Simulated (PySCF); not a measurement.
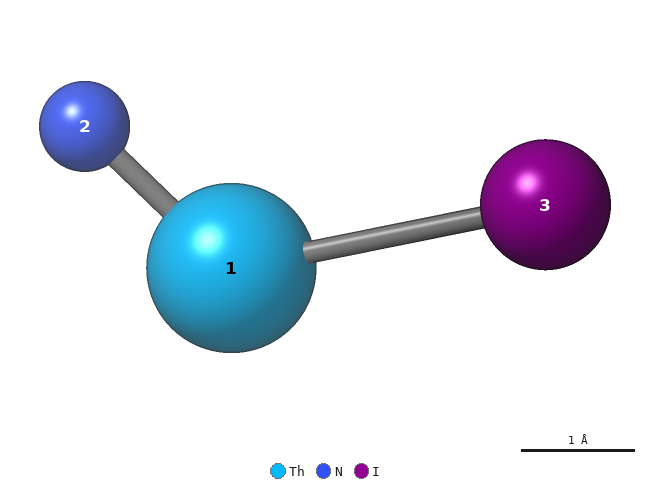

Orthographic view. Distant atoms are faded towards the background colour. The species is neutral and a spin singlet. The geometry was computed by an optimisation with B3LYP/RSC97/def2-SVP with core potentials.

Write a Z-matrix (Å, degrees) in the order of the atom numbers, with these reference atoms: 2 to 1; 3 to 1, 2.

```
Th 
N    1   1.810
I    1   3.076   2   121.7
```

The search tried a few shapes and spins; others may lie lower.

Cost: the run behind this (3 atoms in its input) took 47 s of wall time on 4 threads (processor not recorded).
